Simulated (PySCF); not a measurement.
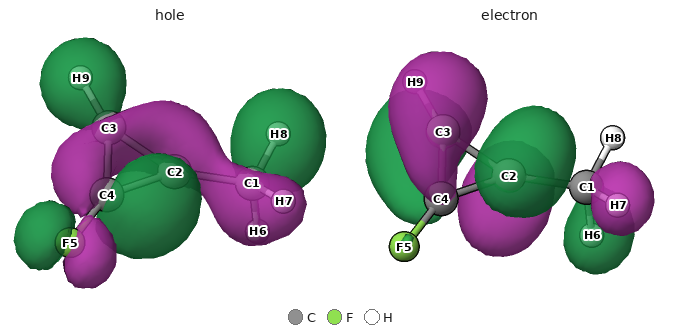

C$_{4}$H$_{4}$F, charge +1, SMILES `Cc1[cH+]c1F`. Leading natural transition orbital pair of S₁ (TDA singlet states); the surfaces enclose about 85 % of each orbital's density.

Computed with PySCF, CAM-B3LYP/aug-cc-pVDZ, geometry: GFN2-xTB. No frequency check shows the geometry to be a minimum.

The calculation's input:

```python
import numpy as np
from pyscf import gto, scf, dft, tdscf
from pyscf.scf import atom_ks, atom_hf
from scipy.linalg import block_diag

def solve(mol, dm0=None, hcore=None):
    mf = (dft.UKS if mol.spin else dft.RKS)(mol, xc='camb3lyp')
    mf.grids.level = 3
    mf = mf.density_fit(auxbasis='def2-universal-jkfit')
    mf.conv_tol, mf.max_cycle = 1e-8, 80
    if hcore is not None:
        mf.get_hcore = lambda *args: hcore
    mf.kernel(dm0)
    if not mf.converged:
        mf = mf.newton().run(mf.mo_coeff, mf.mo_occ, max_cycle=30)
    assert mf.converged, 'SCF not converged'
    return mf

mol = gto.M(atom='''
C      1.92760    -0.47264     0.00580
C      0.63485     0.12833     0.00215
C     -0.17883     1.27075    -0.00045
C     -0.75910     0.03254    -0.00030
F     -1.80622    -0.67713     0.00018
H      2.08707    -0.98221    -0.95327
H      1.97861    -1.27272     0.75144
H      2.72136     0.25732     0.15745
H     -0.27814     2.33781    -0.00044
''', basis='aug-cc-pvdz', charge=1, spin=0, verbose=4)
mf = solve(mol)
td = mf.TDA()
td.nstates, td.singlet, td.conv_tol = 4, True, 1e-5
td.kernel()
td.analyze()
x, y = np.array([p[0] for p in td.xy]), np.array([p[1] + 0 * p[0] for p in td.xy])
f, mu = td.oscillator_strength(), td.transition_dipole()
nto = [td.get_nto(state=i + 1, verbose=4) for i in range(len(td.e))]
# spherically averaged free atoms, for the promolecule
atm = atom_ks.get_atm_nrks(mol, xc='camb3lyp')
pro = block_diag(*[(atm[a[0]][2] * atm[a[0]][3]) @ atm[a[0]][2].T for a in mol._atom])
np.savez('result.npz', e=td.e, f=f, ok=td.converged, w=[n[0] for n in nto], nto=[n[1] for n in nto], x=x, y=y, c=mf.mo_coeff, occ=mf.mo_occ, eps=mf.mo_energy, pro=pro, mu=mu)
```

Command:

```sh
OMP_NUM_THREADS=1 python input.py
```

The run took 4.1 min on 1 thread of Intel(R) Xeon(R) Platinum 8259CL CPU @ 2.50GHz (Skylake/Cascade Lake) (shared host), peak memory 0.74 GiB.

Give its energy and the atoms that hole and electron lie on.

6.84 eV (181 nm), f = 0.001 (very weak); the leading pair carries 100 %; hole on C2 and C4 (23 % each), C1 and C3 (13 % each) and F5 (11 %), electron on C2 (41 %), C3 (30 %) and C4 (9 %); their centroids lie 0.3 Å apart. In canonical orbitals it is mainly HOMO → LUMO (89 %). The HOMO–LUMO gap is 11.25 eV.
